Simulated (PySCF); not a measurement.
# Run report: C6H3ClS, excited-state calculation

- system: C6H3ClS, SMILES C#Cc1cc(Cl)cs1
- method: TDDFT PBE0/def2-SVPD, vertical, gas phase, core orbitals frozen in the response (PySCF 2.14.0)

The geometry comes from this level: GFN2-xTB.

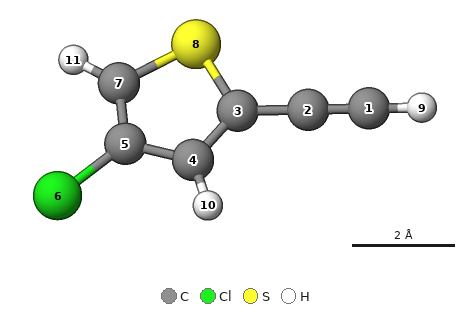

Fig. 1: The input geometry (ball-and-stick view, seen at a tilt; atoms are numbered from 1 in the order of the input). Bond lengths as drawn: C–C 1.20 to 1.41 Å, C–Cl 1.72 Å, C–H 1.05 to 1.07 Å and C–S 1.72 to 1.74 Å.

### The input
```
{"job": {"kind": "uv", "xc": "PBE0", "basis": "def2-SVPD", "nstates": 6, "ntriplets": 2}, "charge": 0, "multiplicity": 1}
C      2.832662     0.736607     1.163169
C      1.728896     0.445008     0.786827
C      0.440194     0.102496     0.365556
C     -0.033288     0.048598    -0.916436
C     -1.389961    -0.336169    -0.963702
Cl    -2.268592    -0.495346    -2.433269
C     -1.934450    -0.570729     0.262348
S     -0.793708    -0.323732     1.518930
H      3.799332     0.993424     1.478585
H      0.559896     0.273951    -1.783056
H     -2.935557    -0.871437     0.495084
```

The first line tells a small driver script what to run in PySCF; the rest is the geometry in Å.

Command:
```bash
OMP_NUM_THREADS=1 python <driver script> task.json out
```

### Log
```
coarse grid: 11624 points
cycle   1  E = -1087.6214158091  dE =  1.510e+00  |g| = 3.442e-01  |ddm| = 1.730e+01
cycle   2  E = -1087.6221628318  dE = -7.470e-04  |g| = 3.385e-01  |ddm| = 2.845e+00
cycle   3  E = -1087.6520015486  dE = -2.984e-02  |g| = 7.804e-02  |ddm| = 9.859e-01
cycle   4  E = -1087.6532014413  dE = -1.200e-03  |g| = 4.702e-02  |ddm| = 2.576e-01
cycle   5  E = -1087.6537165657  dE = -5.151e-04  |g| = 1.393e-02  |ddm| = 9.805e-02
cycle   6  E = -1087.6537627272  dE = -4.616e-05  |g| = 4.322e-03  |ddm| = 6.571e-02
cycle   7  E = -1087.6537673350  dE = -4.608e-06  |g| = 1.387e-03  |ddm| = 1.473e-02
final grid: 106856 points
cycle   8  E = -1087.7715789381  dE = -1.897e-05  |g| = 7.733e-03  |ddm| = 2.183e-01
cycle   9  E = -1087.7715573402  dE =  2.160e-05  |g| = 1.156e-02  |ddm| = 6.005e-02
cycle  10  E = -1087.7715944049  dE = -3.706e-05  |g| = 1.742e-03  |ddm| = 4.169e-02
cycle  11  E = -1087.7715952782  dE = -8.733e-07  |g| = 3.241e-04  |ddm| = 6.379e-03
cycle  12  E = -1087.7715953063  dE = -2.815e-08  |g| = 6.250e-05  |ddm| = 1.159e-03
cycle  13  E = -1087.7715953070  dE = -6.626e-10  |g| = 3.502e-05  |ddm| = 2.384e-04
cycle  14  E = -1087.7715953072  dE = -2.410e-10  |g| = 1.764e-05  |ddm| = 1.042e-04
```

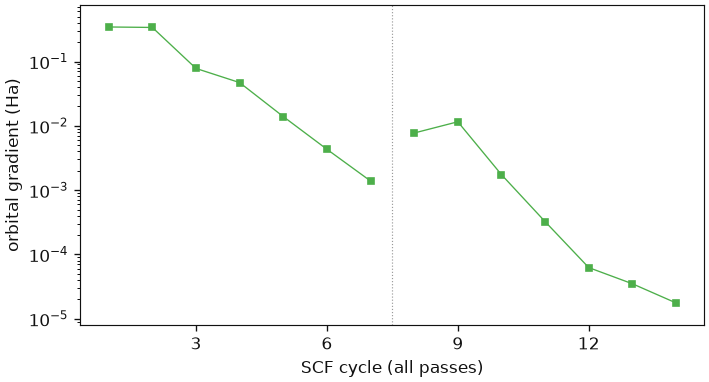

Fig. 2: Convergence of the self-consistent field: orbital gradient against the SCF cycle. The dotted line marks the change from a coarse to the final integration grid. The first 7 cycles use a coarse grid, the final grid takes over at cycle 8, and the field converges after 14 cycles in all.

```
converged SCF energy = -1087.7715953072

Static polarisability (au): isotropic 104.221, principal 59.616 98.224 154.823

Singlet excitations
state   eV       nm        f      main configurations
  1   4.6668    265.7   0.18944   H->L 0.92
  2   5.2697    235.3   0.11985   H-1->L 0.86, H->L+3 0.08
  3   5.2913    234.3   0.00003   H->L+1 0.68, H-2->L 0.19
  4   5.3978    229.7   0.00023   H-2->L 0.76, H->L+1 0.21
  5   5.6352    220.0   0.00006   H->L+2 0.82
  6   6.0937    203.5   0.00001   H-1->L+1 0.86

Triplet excitations (Tamm-Dancoff, eV): 3.0650 4.0465
```

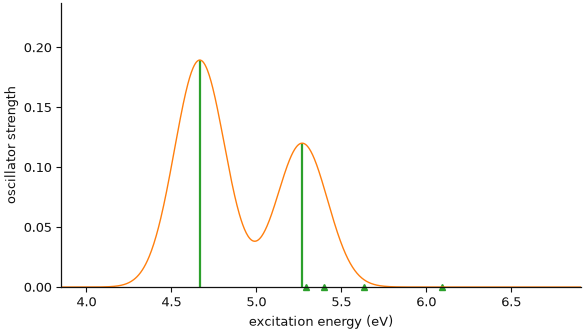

Fig. 3: Computed excitations as sticks (degenerate states added up, dark ones marked on the axis), with a Gaussian envelope of 0.35 eV full width at half maximum, scaled to the tallest. Of the 6 states the lowest lies at 4.67 eV (f = 0.189); the strongest line is at 4.67 eV, or 266 nm (f = 0.189).

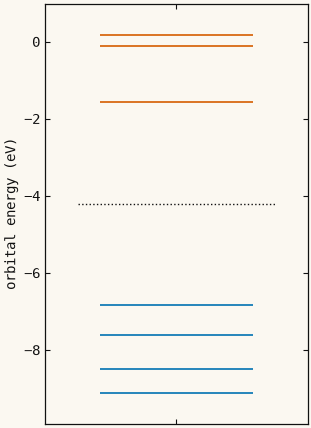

Fig. 4: Orbital energies near the frontier; the dotted line parts filled from empty levels, and levels within 0.02 eV of each other stand side by side. Highest filled −6.84 eV, lowest empty −1.58 eV, 5.26 eV apart.

### Key numbers

| quantity | value |
| --- | --- |
| outcome | converged |
| total energy | −1087.771595 hartree |
| HOMO | −6.84 eV |
| LUMO | −1.58 eV |
| dipole moment | 0.90 D |
| mean polarisability | 104.22 a.u. |
| lowest singlet excitation | 4.67 eV |
| hardware | 1 CPU thread, shared host |
| wall time | 33 s |
| peak memory | 0.83 GiB |

Hardware used: one thread of Arm Neoverse V2. The machine was shared with other jobs.
